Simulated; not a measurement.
A series of calculations on CH$_{3}$ClO$_{2}$Si

### Relaxation

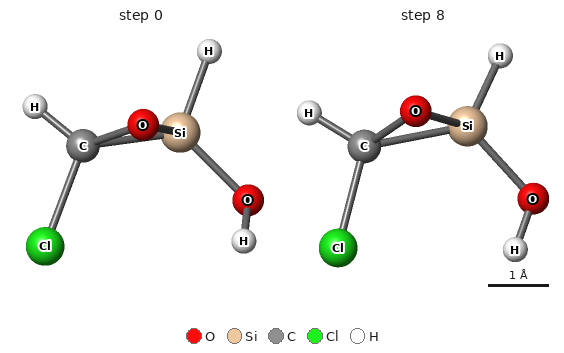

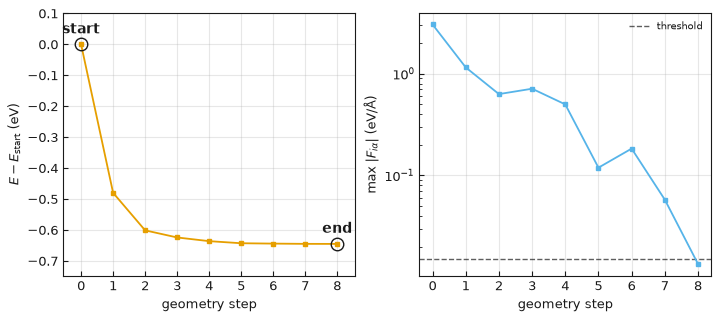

First and last geometry of a relaxation of CH3ClO2Si, with the history of the run. The picture is a ball-and-stick view, seen at a tilt.

The run was meant to prepare an end point of a later path (torsion) calculation, from a guessed geometry; whether the relaxed structure still is that end point isn't judged here.

These are results of RKS PBE0-D4/def2-SVP, not measurements.

Input
```yaml
crystal:
  periodic: [false, false, false]
  atoms:
    - { symbol: O, position_ang: [-0.0566, 1.0775, 1.5419] }
    - { symbol: Si, position_ang: [0.5032, -0.1293, 0.6436] }
    - { symbol: O, position_ang: [0.6153, 0.3814, -0.9368] }
    - { symbol: C, position_ang: [-0.2406, -0.653, -0.9043] }
    - { symbol: Cl, position_ang: [-1.988, -0.2838, -1.1689] }
    - { symbol: H, position_ang: [-0.577, 1.8044, 1.0031] }
    - { symbol: H, position_ang: [1.8519, -0.6422, 1.0817] }
    - { symbol: H, position_ang: [-0.0161, -1.612, -1.3162] }
basis:
  gaussian: { orbitals: def2-SVP }
hamiltonian:
  xc: pbe0
  dispersion: d4
relax:
  f_tol: 0.015
  max_steps: 40
```

Command:
```bash
dft run input.yaml --threads 2 --pin off --max-ram 3072MiB --backend cpu --events-out ev --progress --plain --runs-dir out
```

### Did the run converge, and what did it change?

It converged. The energy falls by 0.645 eV in 8 geometry steps. The largest force component goes from 3 to 0.014 eV/Å. The largest move after the best rigid fit is that of H6, 0.40 Å. By element the largest moves are H 0.40 Å, O 0.29 Å, Si 0.23 Å, Cl 0.22 Å, C 0.09 Å. Near-neighbour distances that change, for instance: O3–C4 1.343 → 1.431 Å, O1–H6 1.044 → 0.966 Å, Si2–H7 1.508 → 1.471 Å, O1–Si2 1.605 → 1.638 Å. Among the angles between lasting bonds that change: Si2–C4–H8 120.5° → 131.3°, O1–Si2–O3 108.9° → 119.7°, O3–Si2–H7 108.7° → 117.8°. Among other motions, torsion angles change about O1–Si2 by about 30°.

```
step  E − E(0), eV  largest force component, eV/Å
   0        0.0000                         3.0452
   1       -0.4796                         1.1533
   2       -0.6009                         0.6303
   3       -0.6239                         0.7118
   4       -0.6358                         0.4992
   5       -0.6426                         0.1193
   6       -0.6437                         0.1836
   7       -0.6446                         0.0579
   8       -0.6447                         0.0135
```

### Relaxation

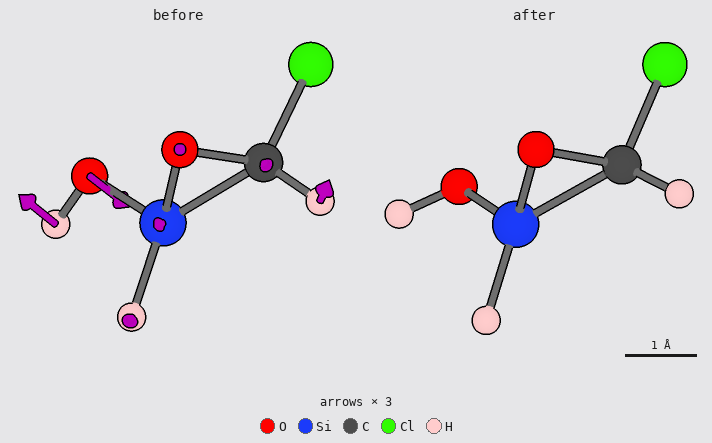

The structure of CH3ClO2Si before (left) and after (right) a relaxation, at one scale. The purple arrows give the displacements, magnified 3 times.

A ball-and-stick model, seen from a free direction.

The run was meant to prepare an end point of a later path (torsion) calculation, from a guessed geometry; whether the relaxed structure still is that end point isn't judged here.

Computed with an electronic-structure code, RKS PBE0-D4/def2-SVP. Set-up: no spin polarisation; force threshold 0.015 eV/Å; at most 40 steps.

### What changed between the two?

The largest move after the best rigid fit is that of an O atom, 0.34 Å. Largest moves by element: O 0.34 Å, H 0.29 Å, C 0.08 Å, Si 0.08 Å, Cl 0.03 Å. Near-neighbour distances that change, for instance: C–O 1.343 → 1.438 Å, H–O 1.044 → 0.961 Å, O–Si 1.605 → 1.639 Å, C–Cl 1.805 → 1.773 Å. Among the angles between lasting bonds that change: O–Si–O 108.9° → 119.3°, O–C–H 123.3° → 113.7°, Si–C–H 120.5° → 127.6°. Among other motions, torsion angles change about O–Si by about 45°. The energy falls by 13.2 kcal/mol in 12 accepted moves (14 points after the start). The largest force component goes from 3.8 to 0.0069 eV/Å. The line search rejected the trial steps at points 8, 11 of the run, counted from 0.

### Path

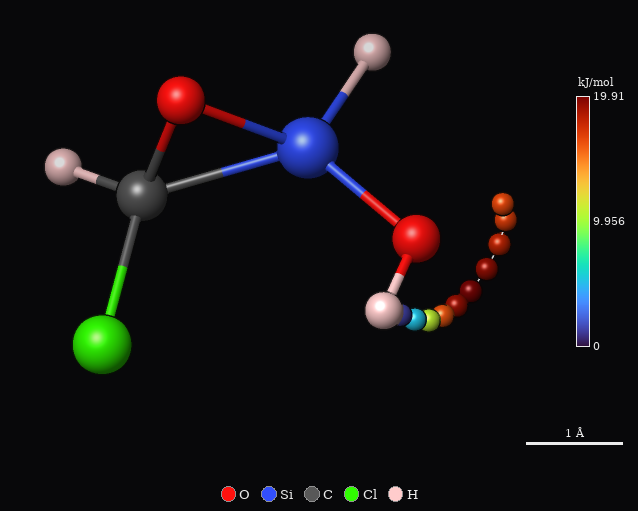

A nudged-elastic-band calculation for CH3ClO2Si. Images are numbered from 0 (start) to 10 (end). The start is drawn whole; smaller spheres mark the moving atoms (H) in the later images, joined by lines and coloured by the energy of the image relative to the start. Style: ball-and-stick. Shown at a tilt.

All numbers below come from RKS PBE0-D4/def2-SVP. Set-up: 9 movable images; climbing image; force threshold 0.03 eV/Å; iteration limit 59; starting path through a guess of the saddle point.

### Describe the path and its energy.

The motion is a rotation about the O–Si bond by about 195°. No bond forms or breaks between the ends. Bond angles that change up to the highest image, for instance: Si–O–H 115.2° → 120.4°, O–Si–O 119.7° → 115.4°. The energy climbs by 19.9 kJ/mol to image 6 and then falls by 3.4 kJ/mol, so the end point sits at +16.5 kJ/mol. The band converged in 11 iterations. The largest component of the band force went from 50 to 0.028 eV/Å. The climbing image converged on the top of the path. Its vibrational analysis gives one imaginary mode (244i cm⁻¹), as a transition state must have.

Wall times: PBE0-D4/def2-SVP relaxation (2 runs, 8 atoms), 24 to 39 s each; PBE0-D4/def2-SVP vibrational analysis, 76 s; PBE0-D4/def2-SVP path search (8 atoms), 3.9 min. They ran on 2 threads of Intel Xeon Platinum 8259CL (Skylake/Cascade Lake). Each time covers all that its run computed. The hosts were shared with other jobs. The program was a development build.
